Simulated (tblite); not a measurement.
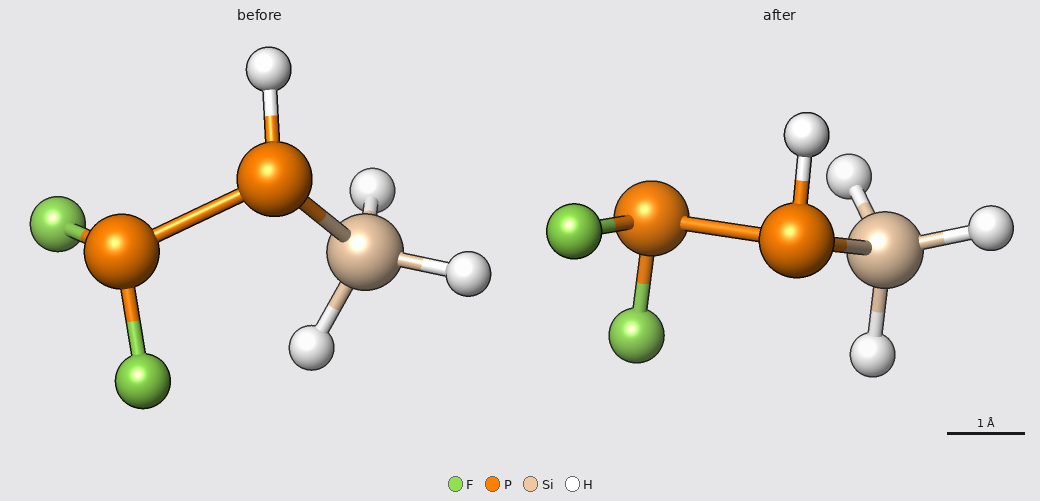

The structure of SiH3PHPF2 before (left) and after (right) a relaxation, at one scale.

Style: ball-and-stick. Shown at a tilt.

The calculation used GFN2-xTB geometry optimisation, gas phase in tblite. 

What changed between the two?

The largest move after the best rigid fit is that of an F atom, 2.33 Å. Largest moves by element: F 2.33 Å, H 1.04 Å, P 0.92 Å, Si 0.15 Å. Some distances before and after: F–P 1.729 → 1.621 Å, H–P 1.450 → 1.392 Å, P–Si 2.201 → 2.258 Å, P–P 2.210 → 2.183 Å. Bond angles that change, for instance: P–P–H 111.9° → 90.0°, Si–P–H 110.4° → 95.4°, P–P–Si 106.5° → 92.4°. Over 124 geometry steps the energy falls by 108.0 kJ/mol. The run took 0.63 s on 1 thread of Arm Neoverse V1, on a shared host.
